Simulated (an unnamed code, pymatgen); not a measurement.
**What cell gives these lines?**

Radiation: neutrons of λ = 1.594 Å. One phase. It contains Os, Li and H.

Calculated pattern (pymatgen): kinematic powder neutron diffraction, constant wavelength, bound coherent scattering lengths of natural elements, Lorentz factor 1/(sin² θ cos θ), nuclear scattering alone, no thermal factor. Listed are lines of intensity 0.5 or more between 5° and 80°.

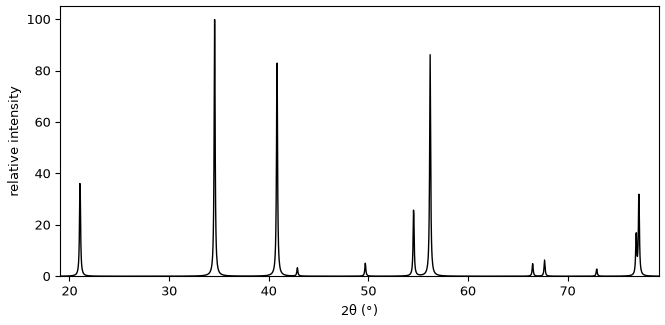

| 2θ (°) | d (Å) | I |
| --- | --- | --- |
| 21.063 | 4.3606 | 37.8 |
| 34.576 | 2.6819 | 100.0 |
| 40.838 | 2.2845 | 87.1 |
| 42.882 | 2.1803 | 3.2 |
| 49.703 | 1.8964 | 5.0 |
| 54.554 | 1.7391 | 26.6 |
| 56.211 | 1.6918 | 86.2 |
| 66.503 | 1.4535 | 4.9 |
| 67.697 | 1.4309 | 6.3 |
| 72.932 | 1.3410 | 2.9 |
| 76.898 | 1.2817 | 16.4 |
| 77.169 | 1.2779 | 32.7 |

Find the lattice, the cell and the symmetry.

The lines index on tetragonal axes, where 1/d² = (h² + k²)/a² + l²/c². Least squares over the listed lines gives 1/a² = 0.139029 and 1/c² = 0.052590 Å⁻².

```
2θ (°)  1/d² obs  hkl  1/d² calc
21.063   0.05259  001    0.05259
34.576   0.13903  100    0.13903
40.838   0.19162  101    0.19162
42.882   0.21036  002    0.21036
49.703   0.27806  110    0.27806
54.554   0.33065  111    0.33065
56.211   0.34938  102    0.34939
66.503   0.47331  003    0.47331
67.697   0.48842  112    0.48842
72.932   0.55611  200    0.55612
76.898   0.60871  201    0.60871
77.169   0.61234  103    0.61234
```

Cell: a = 2.6819 Å, c = 4.3606 Å; volume 31.4 Å³.

In the true structure no condition holds for general hkl: the lattice is primitive. The space group sets no further condition on zones or rows. Absences alone leave P4, P-4, P4/m, P422, P4mm, P-42m, P-4m2 and P4/mmm; intensities must choose among them.

The lines alone don't give the cell's content. In the model, 1 formula unit of LiHOs fills the cell, 10.5 Å³ a site, density 10.49 g/cm³.

The pattern was computed from this structure, LiHOs, P4/mmm (no. 123):

```csv
site,atom,x,y,z
1a,Os,0,0,0
1d,Li,1/2,1/2,1/2
1c,H,1/2,1/2,0
```

The structure is made up (other elements in a known structure type) and was relaxed with DFT (PBE) in that symmetry; it need not be stable.

Run times and hardware (LiHOs), all on 4 threads of Arm Neoverse V2, shared host:

| program | run | level | atoms | k-mesh | cutoff | wall time |
| --- | --- | --- | --- | --- | --- | --- |
| pymatgen | neutron powder pattern | – | – | – | – | 1.6 s |
| unnamed code | cell relaxation | PBE | 3 | 10×10×7 | 420 eV | 4.8 s |

[Logs are printed without paths, hosts, clocks, repeated set-up lines and the standing remarks that a program may print on its own settings, such as how far it seeks lower states.]

[A formula made up here can match a known compound.]
